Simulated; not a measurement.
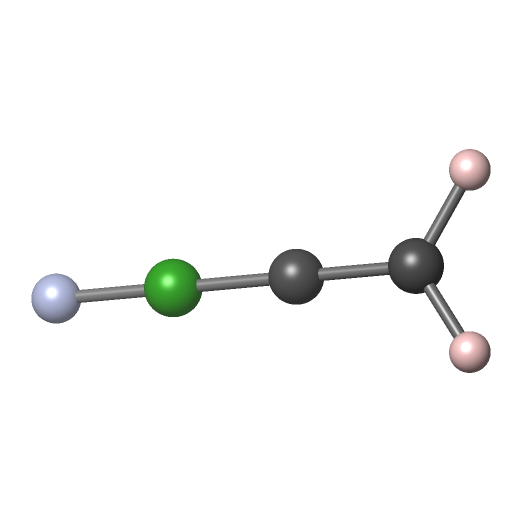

Ball-and-stick drawing of a structure. Colours: boron green, carbon dark grey, fluorine light blue, hydrogen pink.

Computed geometry: PBE-D4/def2-SVP optimisation. No frequency run is at hand to confirm it as a minimum.

Which formula does it have?

C2H2BF, 6 atoms: 2 carbon, 2 hydrogen, 1 boron and 1 fluorine.

How many bonds of each kind are drawn?

2 C–H, 1 C–B, 1 C–C, 1 B–F. Sticks follow a distance rule.

Run time: the run behind this (6 atoms in its input) took 5.5 s of wall time on 2 threads of Arm Neoverse V1. The host was shared, and the program was a development build.
